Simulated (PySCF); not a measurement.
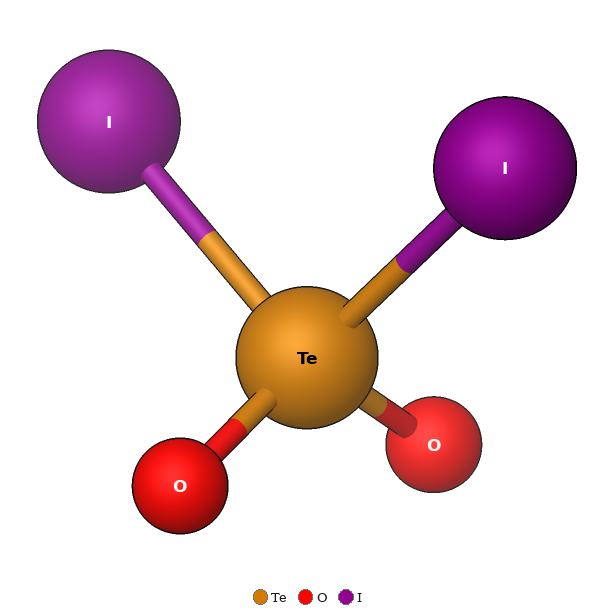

Ball-and-stick drawing of a structure. Every bond is drawn as one stick, whatever its order.

Computed geometry: PBE0/def2-SVP with core potentials optimisation.

> Give the formula.

TeI₂O₂, 5 atoms: 1 tellurium, 2 iodine and 2 oxygen.

> How many atoms are distinct by symmetry?

3: 1 Te, 2 O, 2 I.

More results for the same structure follow; atom numbers are the same in all pictures, views and colours differ.

**Geometry**

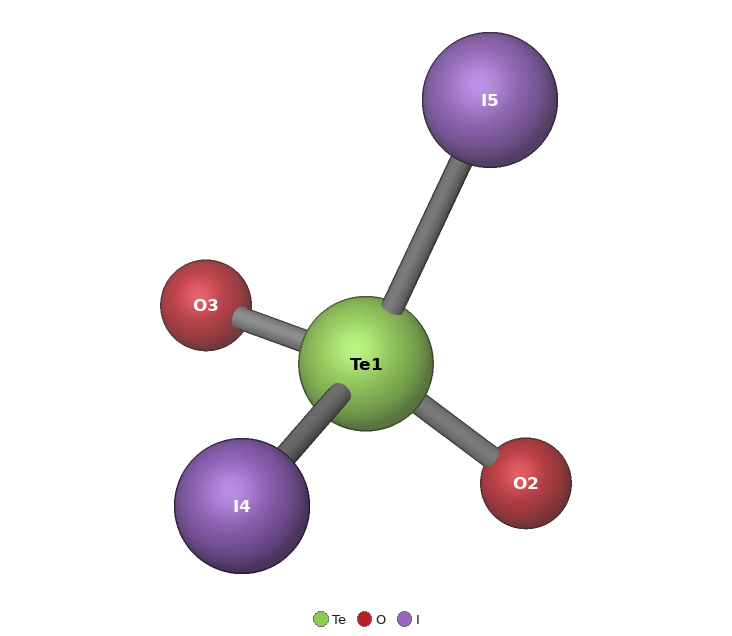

What are the angles O2–Te1–O3, O2–Te1–I4, I4–Te1–I5?

```tsv
angle	degrees
O2–Te1–O3	121.9
O2–Te1–I4	108.0
I4–Te1–I5	100.9
```

**Thermal motion**

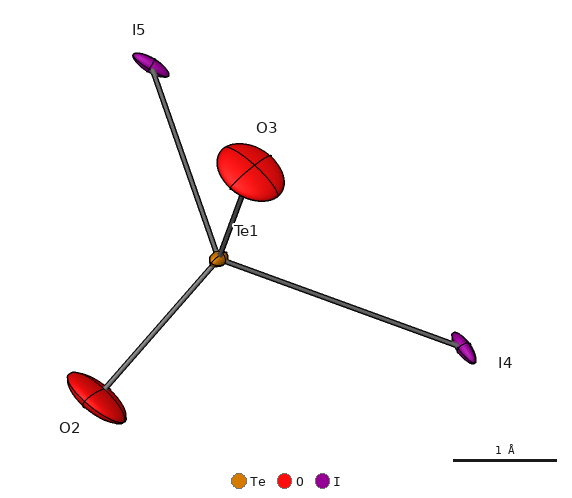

Displacement ellipsoids at the 50 % level, enlarged 2 times, from the internal vibrations of the free molecule (harmonic, no overall translation or rotation; no half-axis is drawn under 0.075 Å). Vibrations computed with RKS-based PBE0, Te def2-SVP with ECP28, O def2-SVP, I def2-SVP with ECP28; scalar-relativistic core potentials; density fitting (PySCF 2.14.0). Temperature: 200 K.

> Which atom has the largest mean-square displacement?

O2, O3, with U_eq = 0.0087 Å².

List U_eq and the three principal root-mean-square amplitudes for each kind of atom.

```json
{"atom": "Te1", "U_eq (Å²)": "0.0011", "rms amplitudes (Å)": "0.023, 0.023, 0.046"}
{"atom": "O2, O3", "U_eq (Å²)": "0.0087", "rms amplitudes (Å)": "0.038, 0.105, 0.116"}
{"atom": "I4, I5", "U_eq (Å²)": "0.0017", "rms amplitudes (Å)": "0.013, 0.025, 0.065"}
```

**Vibrations**

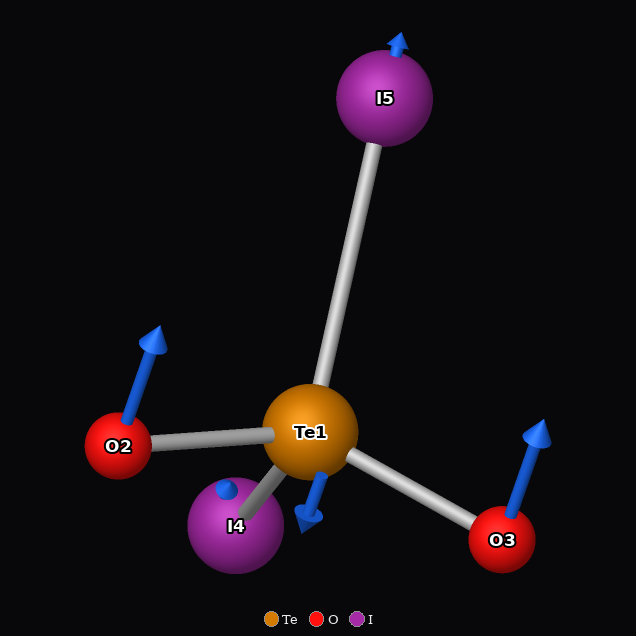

The arrows show one normal mode. Harmonic vibrations computed with RKS-based PBE0, Te def2-SVP with ECP28, O def2-SVP, I def2-SVP with ECP28; scalar-relativistic core potentials; density fitting (PySCF 2.14.0) at a stationary point of the same level.

> At what wavenumber does it lie?

235 cm⁻¹, infrared intensity 100 km/mol; it is mode 6 of 9 counted from the lowest.

**Dipole moment**

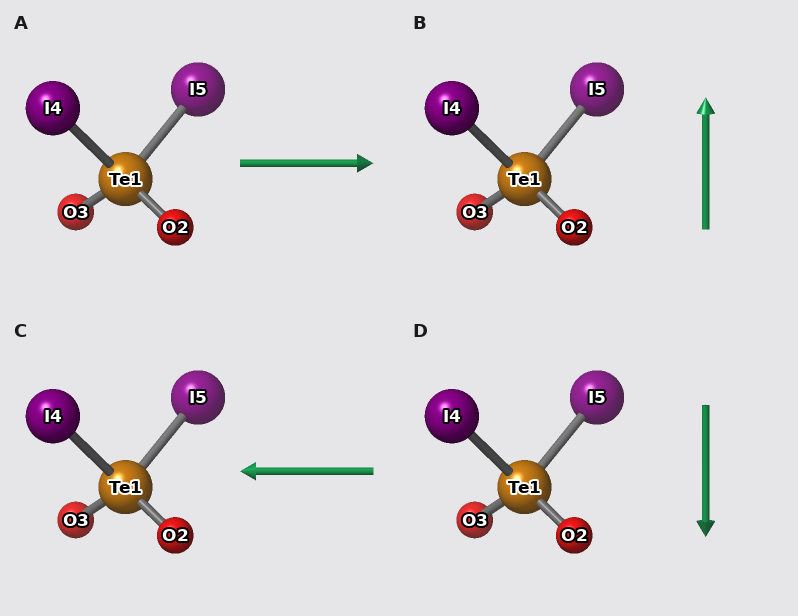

The same molecule four times, each with an arrow. Method: RKS-based PBE0, Te def2-SVP with ECP28, O def2-SVP, I def2-SVP with ECP28; scalar-relativistic core potentials; density fitting (PySCF 2.14.0).

> Which arrow points along the dipole moment, from the negative to the positive end?

B. The dipole moment is 3.20 D; it points from the side of O2, O3 to the side of I4, I5 (the outermost atoms at the two ends).

**Charges**

The questions are on atomic polar tensor charges. Method: RKS-based PBE0, Te def2-SVP with ECP28, O def2-SVP, I def2-SVP with ECP28; scalar-relativistic core potentials; density fitting (PySCF 2.14.0).

List the atomic polar tensor charges.

```json
{"atom": "Te1", "value (e)": "1.85"}
{"atom": "O2", "value (e)": "−0.60"}
{"atom": "O3", "value (e)": "−0.60"}
{"atom": "I4", "value (e)": "−0.32"}
{"atom": "I5", "value (e)": "−0.32"}
```

Time and hardware: the PySCF run behind this (5 atoms in its input) needed 61 s of wall time on 4 threads (processor not recorded).
